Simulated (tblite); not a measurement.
# C2H9BO2Si (SMILES COCBO[SiH3]): a chain of runs

Wanted: energy and gradient (IPEA1-xTB), then energy and forces, then energy and gradient of C2H9BO2Si. The setting varied is the starting guess. 

The calculation is run with tblite 0.8.0.

### 1 Starting point

C2H9BO2Si has 15 atoms, charge 0, and is taken as a singlet. As SMILES, `COCBO[SiH3]`. The shape is that of a GFN2-xTB optimisation. This is one conformer, not always the lowest.

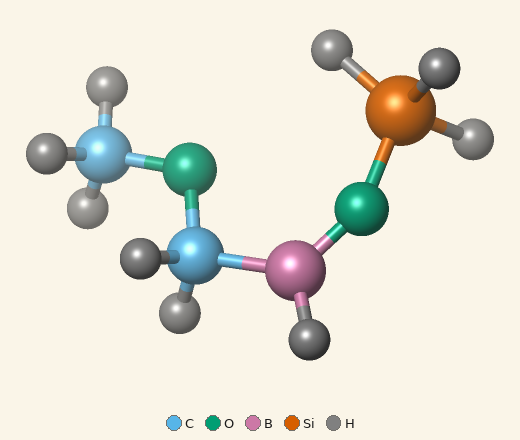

The structure, seen from a chosen angle (carbon blue, oxygen teal, boron pink, silicon orange, hydrogen grey).

### 2 Energy and gradient at IPEA1-xTB (run 1)

File run.py:

```python
# IPEA1-xTB energy and gradient
import json
import numpy as np
from tblite.interface import Calculator

symbols = ["C", "O", "C", "B", "O", "Si", "H", "H", "H", "H", "H", "H", "H", "H", "H"]
numbers = np.array([6, 8, 6, 5, 8, 14, 1, 1, 1, 1, 1, 1, 1, 1, 1])
positions = np.array([
    [0.148790, -2.297050, 0.227750],
    [0.022070, -0.904470, 0.133390],
    [0.981630, -0.308850, -0.721030],
    [0.789670, 1.280600, -0.811580],
    [-0.156230, 1.899920, -0.156710],
    [-1.432280, 1.889710, 0.844780],
    [0.017940, -2.778290, -0.751110],
    [-0.630690, -2.641120, 0.905970],
    [1.131380, -2.583630, 0.627100],
    [1.997230, -0.549100, -0.363100],
    [0.908390, -0.753480, -1.728220],
    [1.525560, 1.900920, -1.492880],
    [-2.530160, 2.312130, -0.027010],
    [-1.709930, 0.613930, 1.492520],
    [-1.063350, 2.918780, 1.820120],
]) / 0.5291772  # angstrom to bohr

tb = Calculator("IPEA1-xTB", numbers, positions, charge=0, uhf=0)
tb.set("guess", 0)  # sad
result = tb.singlepoint()

print(f"total energy: {result.get('energy'):.8f} Eh")
eps = np.atleast_2d(result.get("orbital-energies")) * 27.211386
occ = np.atleast_2d(result.get("orbital-occupations"))
filled = occ.sum(axis=0) if eps.shape[0] == 1 else occ[0]
homo = np.nonzero(filled > 0.5)[0].max()
print("  MO   occupation   energy/eV")
for i in range(max(0, homo - 4), min(eps.shape[1], homo + 5)):
    print(f"{i + 1:4d} {filled[i]:10.4f} {eps[0, i]:12.4f}")
mu = result.get("dipole") * 2.541746
print(f"dipole: {np.linalg.norm(mu):.4f} D, components " + " ".join(f"{c:.4f}" for c in mu))
q = result.get("charges")
g = result.get("gradient")
print("atom     charge      dE/dx        dE/dy        dE/dz   (Eh/bohr)")
for i, s in enumerate(symbols):
    print(f"{s:<2}{i + 1:<3} {q[i]:9.4f} {g[i, 0]:12.7f} {g[i, 1]:12.7f} {g[i, 2]:12.7f}")
print(f"gradient norm {np.linalg.norm(g):.6f} Eh/bohr")
out = {k: np.asarray(result.get(k)).tolist() for k in ("energy", "gradient", "charges", "dipole", "orbital-energies", "orbital-occupations")}
out.update(symbols=symbols, positions=(positions * 0.529177210903).tolist())
json.dump(out, open("results.json", "w"))
```

Run with:

```sh
$ python run.py
```

The program printed:

```text
------------------------------------------------------------
  cycle        total energy    energy error   density error
------------------------------------------------------------
      1     -22.87284262940  -2.3131310E+01   4.6549873E-01
      2     -22.99891640947  -1.2607378E-01   2.8499769E-01
      3     -22.94996507301   4.8951336E-02   1.1434211E-01
      4     -23.02565111467  -7.5686042E-02   1.2633251E-02
      5     -23.02687776156  -1.2266469E-03   2.4709371E-03
      6     -23.02690760126  -2.9839695E-05   9.9607572E-04
      7     -23.02690919607  -1.5948096E-06   5.2625837E-04
      8     -23.02690968485  -4.8878401E-07   1.5080504E-04
      9     -23.02690970321  -1.8362403E-08   2.6472337E-05
     10     -23.02690970726  -4.0458268E-09   1.4076476E-05
------------------------------------------------------------

 total:                                   0.010 sec
total energy: -23.02690971 Eh
  MO   occupation   energy/eV
  14     2.0000     -13.7469
  15     2.0000     -13.1557
  16     2.0000     -12.9348
  17     2.0000     -12.5323
  18     2.0000     -12.0956
  19     0.0000      -6.7500
  20     0.0000      -6.1894
  21     0.0000      -5.8649
  22     0.0000      -4.9904
dipole: 2.4827 D, components 1.0188 -2.2071 -0.5044
atom     charge      dE/dx        dE/dy        dE/dz   (Eh/bohr)
C 1      0.0314    0.0003751    0.0068970   -0.0012296
O 2     -0.2501    0.0013128   -0.0148009    0.0010694
C 3      0.0210    0.0008766   -0.0019360   -0.0006008
B 4      0.0462   -0.0264062    0.0174028    0.0180808
O 5     -0.1905    0.0304246   -0.0006025   -0.0240571
Si6      0.2499    0.0037308   -0.0055447   -0.0014646
H 7      0.0323   -0.0005715   -0.0002045   -0.0023662
H 8      0.0458   -0.0002178    0.0013450   -0.0000169
H 9      0.0325    0.0023117    0.0002072    0.0010540
H 10     0.0549   -0.0002539    0.0009810    0.0014126
H 11     0.0551   -0.0015931    0.0007563   -0.0001281
H 12    -0.0058   -0.0079014   -0.0065999    0.0074601
H 13    -0.0392   -0.0070201    0.0041304   -0.0098115
H 14    -0.0438   -0.0009547   -0.0113643    0.0045481
H 15    -0.0396    0.0058872    0.0093330    0.0060498
gradient norm 0.061713 Eh/bohr
```

It took 0.16 s on 1 thread of Arm Neoverse V1, shared host.

### 3 Energy and forces at IPEA1-xTB (run 2)

File xtb_job.py:

```python
import json
import numpy as np
from tblite.interface import Calculator

symbols = ["C", "O", "C", "B", "O", "Si", "H", "H", "H", "H", "H", "H", "H", "H", "H"]
numbers = np.array([6, 8, 6, 5, 8, 14, 1, 1, 1, 1, 1, 1, 1, 1, 1])
positions = np.array([
    [0.148790, -2.297050, 0.227750],
    [0.022070, -0.904470, 0.133390],
    [0.981630, -0.308850, -0.721030],
    [0.789670, 1.280600, -0.811580],
    [-0.156230, 1.899920, -0.156710],
    [-1.432280, 1.889710, 0.844780],
    [0.017940, -2.778290, -0.751110],
    [-0.630690, -2.641120, 0.905970],
    [1.131380, -2.583630, 0.627100],
    [1.997230, -0.549100, -0.363100],
    [0.908390, -0.753480, -1.728220],
    [1.525560, 1.900920, -1.492880],
    [-2.530160, 2.312130, -0.027010],
    [-1.709930, 0.613930, 1.492520],
    [-1.063350, 2.918780, 1.820120],
]) / 0.529177210903  # angstrom to bohr

calculator = Calculator("IPEA1-xTB", numbers, positions, charge=0, uhf=0)
calculator.set("guess", 1)  # eeq
wfn = calculator.singlepoint()

print(f"total energy: {wfn.get('energy') * 2625.4996:.8f} kJ/mol")
eps = np.atleast_2d(wfn.get("orbital-energies")) * 27.211386
occ = np.atleast_2d(wfn.get("orbital-occupations"))
filled = occ.sum(axis=0) if eps.shape[0] == 1 else occ[0]
homo = np.nonzero(filled > 0.5)[0].max()
print(f"HOMO {eps[0, homo]:.4f} eV")
if homo + 1 < eps.shape[1]:
    print(f"LUMO {eps[0, homo + 1]:.4f} eV, gap {eps[0, homo + 1] - eps[0, homo]:.4f} eV")
mu = wfn.get("dipole") * 2.541746
print(f"|mu|: {np.linalg.norm(mu):.4f} D, components " + " ".join(f"{c:.4f}" for c in mu))
q = wfn.get("charges")
g = wfn.get("gradient")
print("atom     charge      dE/dx        dE/dy        dE/dz   (Eh/bohr)")
for i, s in enumerate(symbols):
    print(f"{s:<2}{i + 1:<3} {q[i]:9.4f} {g[i, 0]:12.7f} {g[i, 1]:12.7f} {g[i, 2]:12.7f}")
print(f"gradient norm {np.linalg.norm(g):.6f} Eh/bohr")
out = {k: np.asarray(wfn.get(k)).tolist() for k in ("energy", "gradient", "charges", "dipole", "orbital-energies", "orbital-occupations")}
out.update(symbols=symbols, positions=(positions * 0.529177210903).tolist())
json.dump(out, open("results.json", "w"))
```

Run with:

```sh
$ python xtb_job.py
```

The program printed:

```text
------------------------------------------------------------
  cycle        total energy    energy error   density error
------------------------------------------------------------
      1     -22.77322122059  -2.3031689E+01   4.6225946E-01
      2     -22.98824824638  -2.1502703E-01   2.7817545E-01
      3     -22.94851448778   3.9733759E-02   1.3785345E-01
      4     -23.02094556551  -7.2431078E-02   2.5458352E-02
      5     -23.02674721906  -5.8016536E-03   4.7254087E-03
      6     -23.02690254137  -1.5532231E-04   1.4213787E-03
      7     -23.02690859085  -6.0494882E-06   7.5578205E-04
      8     -23.02690953783  -9.4698018E-07   2.3014452E-04
      9     -23.02690968457  -1.4674112E-07   6.8901283E-05
     10     -23.02690970592  -2.1344864E-08   2.1075725E-05
     11     -23.02690970773  -1.8091662E-09   5.7719771E-06
------------------------------------------------------------

 total:                                   0.010 sec
total energy: -60457.14222688 kJ/mol
HOMO -12.0956 eV
LUMO -6.7500 eV, gap 5.3456 eV
|mu|: 2.4827 D, components 1.0189 -2.2071 -0.5044
atom     charge      dE/dx        dE/dy        dE/dz   (Eh/bohr)
C 1      0.0314    0.0003751    0.0068971   -0.0012297
O 2     -0.2501    0.0013126   -0.0148008    0.0010695
C 3      0.0210    0.0008766   -0.0019367   -0.0006007
B 4      0.0461   -0.0264057    0.0174029    0.0180804
O 5     -0.1905    0.0304252   -0.0006022   -0.0240576
Si6      0.2499    0.0037296   -0.0055448   -0.0014637
H 7      0.0323   -0.0005715   -0.0002045   -0.0023659
H 8      0.0458   -0.0002175    0.0013452   -0.0000172
H 9      0.0324    0.0023115    0.0002071    0.0010539
H 10     0.0549   -0.0002541    0.0009811    0.0014124
H 11     0.0550   -0.0015930    0.0007565   -0.0001278
H 12    -0.0058   -0.0079013   -0.0065999    0.0074600
H 13    -0.0391   -0.0070202    0.0041304   -0.0098117
H 14    -0.0438   -0.0009547   -0.0113644    0.0045482
H 15    -0.0396    0.0058873    0.0093332    0.0060499
gradient norm 0.061713 Eh/bohr
```

Wall time 0.16 s (1 thread of Arm Neoverse V1, shared host).

### 4 Energy and forces at IPEA1-xTB (run 3)

File run.py:

```python
import json
import numpy as np
from tblite.interface import Calculator
from tblite.interface import symbols_to_numbers

geometry = """
C      0.148790    -2.297050     0.227750
O      0.022070    -0.904470     0.133390
C      0.981630    -0.308850    -0.721030
B      0.789670     1.280600    -0.811580
O     -0.156230     1.899920    -0.156710
Si    -1.432280     1.889710     0.844780
H      0.017940    -2.778290    -0.751110
H     -0.630690    -2.641120     0.905970
H      1.131380    -2.583630     0.627100
H      1.997230    -0.549100    -0.363100
H      0.908390    -0.753480    -1.728220
H      1.525560     1.900920    -1.492880
H     -2.530160     2.312130    -0.027010
H     -1.709930     0.613930     1.492520
H     -1.063350     2.918780     1.820120
"""
lines = [l.split() for l in geometry.strip().splitlines()]
symbols = [l[0] for l in lines]
numbers = np.array(symbols_to_numbers(symbols))
positions = np.array([l[1:4] for l in lines], float) / 0.5291772

xtb = Calculator("IPEA1-xTB", numbers, positions, charge=0, uhf=0)
xtb.set("guess", 2)  # eeqbc
res = xtb.singlepoint()

print(f"total energy: {res.get('energy'):.8f} Eh")
eps = np.atleast_2d(res.get("orbital-energies")) * 27.211386
occ = np.atleast_2d(res.get("orbital-occupations"))
filled = occ.sum(axis=0) if eps.shape[0] == 1 else occ[0]
homo = np.nonzero(filled > 0.5)[0].max()
print(f"HOMO {eps[0, homo]:.4f} eV")
if homo + 1 < eps.shape[1]:
    print(f"LUMO {eps[0, homo + 1]:.4f} eV, gap {eps[0, homo + 1] - eps[0, homo]:.4f} eV")
mu = res.get("dipole") * 2.541746
print(f"Dipole moment: {np.linalg.norm(mu):.4f} D, components " + " ".join(f"{c:.4f}" for c in mu))
q = res.get("charges")
g = res.get("gradient")
print("atom     charge      dE/dx        dE/dy        dE/dz   (Eh/bohr)")
for i, s in enumerate(symbols):
    print(f"{s:<2}{i + 1:<3} {q[i]:9.4f} {g[i, 0]:12.7f} {g[i, 1]:12.7f} {g[i, 2]:12.7f}")
print(f"gradient norm {np.linalg.norm(g):.6f} Eh/bohr")
out = {k: np.asarray(res.get(k)).tolist() for k in ("energy", "gradient", "charges", "dipole", "orbital-energies", "orbital-occupations")}
out.update(symbols=symbols, positions=(positions * 0.529177210903).tolist())
json.dump(out, open("results.json", "w"))
```

Run with:

```sh
$ python run.py
```

The program printed:

```text
------------------------------------------------------------
  cycle        total energy    energy error   density error
------------------------------------------------------------
      1     -22.97119853544  -2.3229666E+01   4.4102910E-01
      2     -23.01148380069  -4.0285265E-02   2.6639419E-01
      3     -22.95258027803   5.8903523E-02   1.0217942E-01
      4     -23.02486753062  -7.2287253E-02   1.4942980E-02
      5     -23.02686679410  -1.9992635E-03   2.8602429E-03
      6     -23.02690339993  -3.6605825E-05   1.4272425E-03
      7     -23.02690946778  -6.0678513E-06   3.1410222E-04
      8     -23.02690956834  -1.0056233E-07   1.7495825E-04
      9     -23.02690969409  -1.2574804E-07   4.4380509E-05
     10     -23.02690970600  -1.1905769E-08   2.1884109E-05
     11     -23.02690970804  -2.0390694E-09   5.7606526E-06
------------------------------------------------------------

 total:                                   0.010 sec
total energy: -23.02690971 Eh
HOMO -12.0956 eV
LUMO -6.7500 eV, gap 5.3457 eV
Dipole moment: 2.4826 D, components 1.0189 -2.2070 -0.5044
atom     charge      dE/dx        dE/dy        dE/dz   (Eh/bohr)
C 1      0.0314    0.0003752    0.0068968   -0.0012297
O 2     -0.2501    0.0013124   -0.0148007    0.0010697
C 3      0.0210    0.0008768   -0.0019366   -0.0006009
B 4      0.0461   -0.0264052    0.0174024    0.0180801
O 5     -0.1905    0.0304251   -0.0006019   -0.0240576
Si6      0.2499    0.0037294   -0.0055450   -0.0014635
H 7      0.0323   -0.0005715   -0.0002045   -0.0023659
H 8      0.0458   -0.0002175    0.0013452   -0.0000172
H 9      0.0324    0.0023115    0.0002072    0.0010539
H 10     0.0549   -0.0002542    0.0009812    0.0014124
H 11     0.0550   -0.0015930    0.0007566   -0.0001277
H 12    -0.0058   -0.0079013   -0.0065999    0.0074600
H 13    -0.0391   -0.0070203    0.0041304   -0.0098117
H 14    -0.0438   -0.0009547   -0.0113645    0.0045482
H 15    -0.0396    0.0058874    0.0093333    0.0060500
gradient norm 0.061713 Eh/bohr
```

Run time: 0.16 s. Hardware: 1 thread of Arm Neoverse V1, shared host.

### 5 Results

| quantity | value |
| --- | --- |
| run 1, IPEA1-xTB: total energy | -23.02691 Eh |
| run 1, IPEA1-xTB: dipole moment | 2.48 D |
| run 1, IPEA1-xTB: HOMO energy | -12.10 eV |
| run 1, IPEA1-xTB: LUMO energy | -6.75 eV |
| run 1, IPEA1-xTB: HOMO–LUMO gap | 5.35 eV |
| run 1, IPEA1-xTB: largest force on an atom | 1.995 eV/Å |

What this shows: The largest force (run 1, IPEA1-xTB) is 1.99 eV/Å: the shape isn't a stationary point for this species at this level. The largest force (run 3, IPEA1-xTB) is 1.99 eV/Å: the shape isn't a stationary point for this species at this level. The largest force (run 2, IPEA1-xTB) is 1.99 eV/Å: the shape isn't a stationary point for this species at this level. Mulliken charges (run 3, IPEA1-xTB) run from -0.25 on O2 to +0.25 on Si6.
